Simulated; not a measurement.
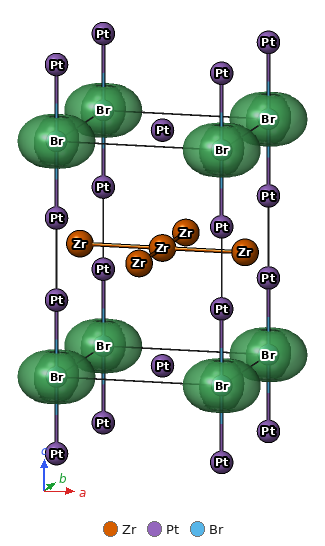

*Zr3Pt3Br. Isosurface of the ELF at 0.8 (green), seen slightly off an axis. Only the valence region is drawn (cores and ρ < 0.01 e/Å³ removed). Sticks mark near contacts.*

Space group P4/mmm; a structure generated by program, which may or may not match a known phase; spin-polarised.

Computed with an electronic-structure code, DFT PBE, scalar-relativistic, plane waves, PAW.

Core electrons are frozen (PAW), and the valence fields are smoothed inside the atomic spheres.

> Describe the localisation domains.

The surface consists of one region wrapped around Br (its valence shell), counted in one cell of 7 atoms. Any copies at cell faces, edges or corners count once.

Values along some short contacts:
Pt–Br (2.36 Å): the ELF is about 0.35 at the midpoint. Zr–Zr (2.60 Å): the ELF is about 0.25 at the midpoint (no localised pair shows between them).

The run behind this (7 atoms in its input, 3 SCF iterations) took 4.6 min (wall time) on one thread of AMD EPYC 7B13 (Zen 3), with a peak memory of 1.6 GiB. The host was shared, so the time is rough. The program was a development build.
